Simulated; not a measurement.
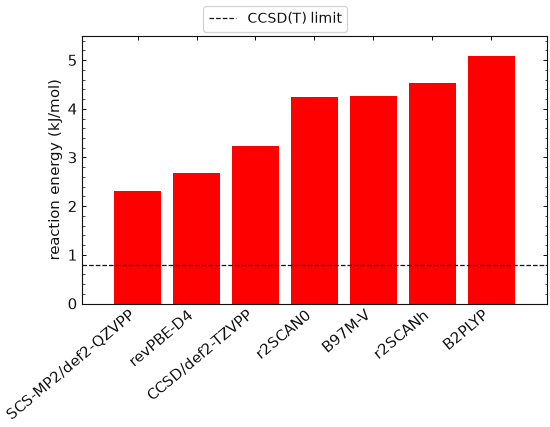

Electronic reaction energy of AlHOF₂ ([OH][Al]([F])[F]) + C₂H₆O (CCO) → C₂H₅AlF₂O (CC[O][Al]([F])[F]) + H₂O (O) (SMILES in brackets) at several levels (functionals in def2-TZVPP unless a basis is named), isolated molecules at PBE0-D4 triple-zeta geometries, minima by their frequencies, no zero-point or thermal terms. The line is frozen-core CCSD(T) at the basis limit (MP2 extrapolated from triple and quadruple zeta, plus CCSD(T) less MP2 in a smaller set). B2PLYP holds a correlation term that converges slowly with the basis, so part of the distance to the limit is basis error. No dispersion term is added to r2SCAN0, r2SCANh and B2PLYP. The distance of SCS-MP2/def2-QZVPP and CCSD/def2-TZVPP to the limit includes basis error.

Which level comes closest to the line (CCSD(T) limit), and which misses most?

Answer. Closest SCS-MP2/def2-QZVPP (2.3 kJ/mol), against 0.8 kJ/mol; farthest B2PLYP (5.1 kJ/mol).

What do zero-point energy and temperature add?

Answer. Zero-point change −4.2 kJ/mol; at 298.15 K and 1 bar the CCSD(T) limit plus thermal terms gives an enthalpy of reaction of 0.5 and a free energy of 0.8 kJ/mol (harmonic PBE0-D4 modes, ideal gas).

Note: one conformer of each flexible molecule.
